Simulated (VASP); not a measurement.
# A slab model of Li(100), part 2 of 2

Wanted: what it costs to take an electron out of Li(100), held as cut.

VASP 6.6.1; LDA; plane waves and PAW (Li).

So far: Starting point; Potential and states of the slab.

### 2. Potential and states of the slab (continued)

Force by atom:

```
atom  x (eV/Å)  y (eV/Å)  z (eV/Å)    size
 Li1    0.0000    0.0000    0.0359  0.0359
 Li2    0.0000    0.0000    0.0834  0.0834
 Li3    0.0000    0.0000   -0.0185  0.0185
 Li4    0.0000    0.0000    0.0000  0.0000
 Li5    0.0000    0.0000    0.0185  0.0185
 Li6    0.0000    0.0000   -0.0834  0.0834
 Li7    0.0000    0.0000   -0.0359  0.0359
```

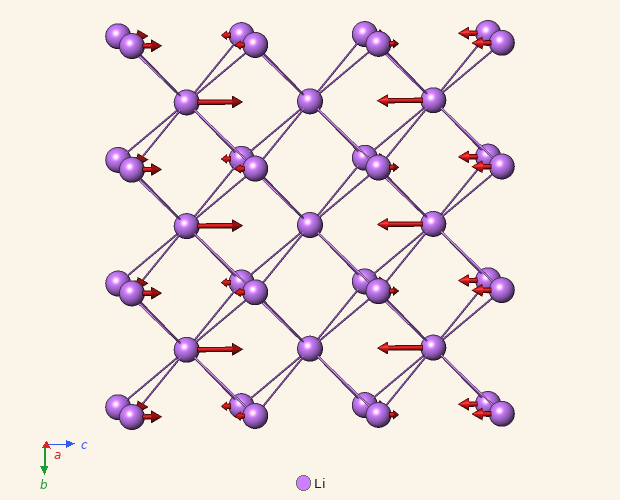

Force as arrows, the longest 0.0834 eV/Å. 1×3×1 cells are drawn. Some periodic images of atoms are drawn too.

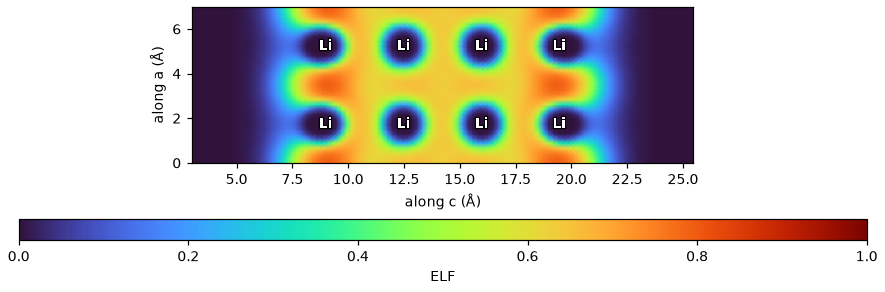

ELF in the ca plane at fractional y = 0.000, with atoms of Li within 0.2 Å of it. It is the smooth field of the valence electrons, not physical close to the nuclei. The map starts off the cell's origin, so that atoms lie inside it. The far vacuum is left out of the map.

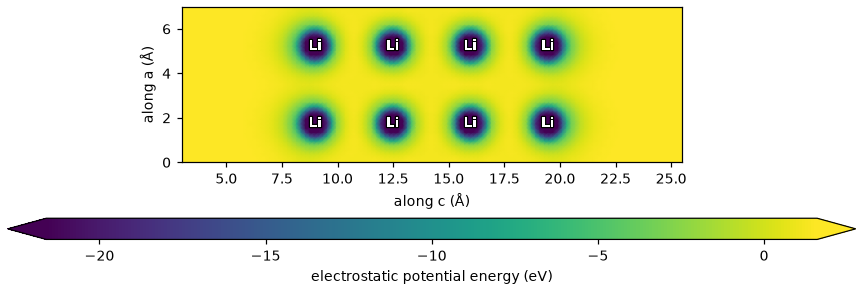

Electrostatic potential energy in the ca plane at fractional y = 0.000, with atoms of Li within 0.2 Å of it. With pseudopotentials it is smooth inside the atoms' cores, unlike the true potential. The map starts off the cell's origin, so that atoms lie inside it. The far vacuum is left out of the map.

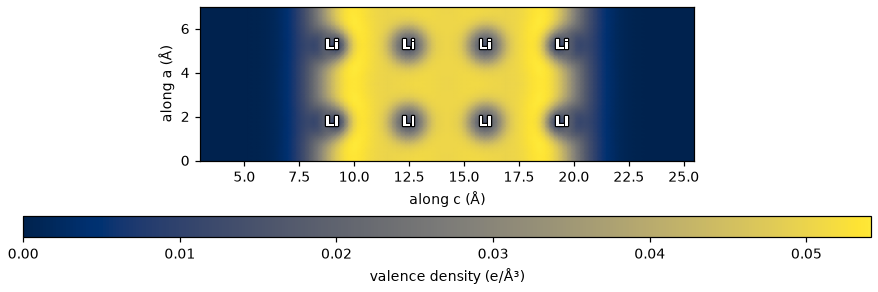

Valence density in the ca plane at fractional y = 0.000, with atoms of Li within 0.2 Å of it. It is the smooth field of the valence electrons, not physical close to the nuclei. The map starts off the cell's origin, so that atoms lie inside it. The far vacuum is left out of the map.

The map of layer states is cut here 0.5 eV above the Fermi level, so it leaves out the states above that.

The vacuum level lies 3.12 eV above the Fermi level at the upper face; both faces agree, as the slab has next to no dipole.

The program found no field-free point at its default tolerance, but its printed level agrees with the flat part of the planar average.

On this mesh the fine structure of the density of states is sampling noise, and high empty states may be cut by the number of bands.

### 3. Putting the energies together

This step: slab, LDA; plane waves and PAW (VASP 6.6.1).

No new run; the numbers come from the runs before.

### 4. Slab, bad settings

This step: LDA; plane waves and PAW (Li) (VASP 6.6.1).

As a lesson, the run is repeated with a fault in its input.

File INCAR:

```
SYSTEM = Li
PREC = Normal
ENCUT = 300
EDIFF = 1E-06
NELM = 54
ISMEAR = -1
SIGMA = 0.1
LREAL = .FALSE.
ALGO = Damped
GGA = CA
NBANDS = 10
LORBIT = 11
LWAVE = .FALSE.
LCHARG = .FALSE.
KPAR = 2
IDIPOL = 3
LDIPOL = .TRUE.
DIPOL = 0.5 0.5 0.5
LVHAR = .TRUE.
LVACPOTAV = .TRUE.
TIME = 8
```

File POSCAR:

```
Li
1.0
    3.4900000000      0.0000000000      0.0000000000
    0.0000000000      3.4900000000      0.0000000000
    0.0000000000      0.0000000000     28.4700000000
Li
7
Direct
    0.0000000000      0.0000000000      0.3161222339
    0.5000000000      0.5000000000      0.3774148226
    0.0000000000      0.0000000000      0.4387074113
    0.5000000000      0.5000000000      0.5000000000
    0.0000000000      0.0000000000      0.5612925887
    0.5000000000      0.5000000000      0.6225851774
    0.0000000000      0.0000000000      0.6838777661
```

File KPOINTS:

```
Automatic mesh
0
Gamma
12 12 1
0 0 0
```

The projector-augmented-wave data sets are Li (LDA family, release 64).

Command:

```sh
$ mpirun -np 2 vasp_std
```

Output:

```text
[banner, memory and clock lines left out]
running    2 mpi-ranks, on    1 nodes
[...]
LDA part: xc-table for (Slater(with rela. corr.)+CA(PZ))
 , standard interpolation
 POSCAR, INCAR and KPOINTS ok, starting setup
[...]
entering main loop
       N       E                     dE             d eps       ncg     rms           ort
DAV:   1     0.125728546999E+02    0.12573E+02   -0.99064E+02   280   0.276E+02
DAV:   2    -0.850362261108E+01   -0.21076E+02   -0.20007E+02   280   0.709E+01
DAV:   3    -0.127283484918E+02   -0.42247E+01   -0.40823E+01   280   0.319E+01
DAV:   4    -0.140356576612E+02   -0.13073E+01   -0.12460E+01   280   0.170E+01
[...]
DMP:  18     0.112378983726E+04    0.80264E+03   -0.60711E+05   280   0.754E+04  -0.158E+03
DMP:  19     0.186063571015E+03   -0.93773E+03   -0.22909E+05   280   0.283E+04  -0.107E+03
DMP:  20     0.135878118768E+04    0.11727E+04   -0.13484E+05   280   0.166E+04  -0.730E+02
|                                                                             |
|     EEEEEEE  RRRRRR   RRRRRR   OOOOOOO  RRRRRR      ###     ###     ###     |
|     E        R     R  R     R  O     O  R     R     ###     ###     ###     |
|     E        R     R  R     R  O     O  R     R     ###     ###     ###     |
|     EEEEE    RRRRRR   RRRRRR   O     O  RRRRRR       #       #       #      |
|     E        R   R    R   R    O     O  R   R                               |
|     E        R    R   R    R   O     O  R    R      ###     ###     ###     |
|     EEEEEEE  R     R  R     R  OOOOOOO  R     R     ###     ###     ###     |
|                                                                             |
|     ERROR in diagonalization PDSYEVX/ PZHEEVX: IFAIL= 8                     |
|                                                                             |
|       ---->  I REFUSE TO CONTINUE WITH THIS SICK JOB ... BYE!!! <----       |
|                                                                             |

1
1
```

The job ended after 9 s (2 MPI ranks of Intel Xeon Platinum 8488C (Sapphire Rapids), shared host).

The run ended with an error.

VASP's message: “ERROR in diagonalization PDSYEVX/ PZHEEVX: IFAIL= 8”. No number of this run is used.

The fault in the input: damping step far too long (ALGO = "Damped" and TIME = 8.0). Lower TIME to 0.4 or under.

### 5. Outcome

| Quantity | Value |
| --- | --- |
| work function of the clean slab | 3.12 eV |

What this shows: The work function is 3.12 eV at both faces. No atom was relaxed. The cell in the plane was kept as given and was not relaxed here.

[Lines on the potential files, build, host, timing and source positions are cut from VASP's logs without a mark.]

[Logs are printed without paths, hosts, clocks, repeated set-up lines and the standing remarks that a program may print on its own settings, such as how far it seeks lower states.]

[Hosts, paths, dates, database ids (printed as entryN), source tags and the programs' standing remarks are cut or masked in the printed files.]

[Runs that stopped without an error message from VASP are left out.]

[In band tables of VASP the shares of atoms and orbitals are scaled to a sum of 1 inside the atoms' spheres.]
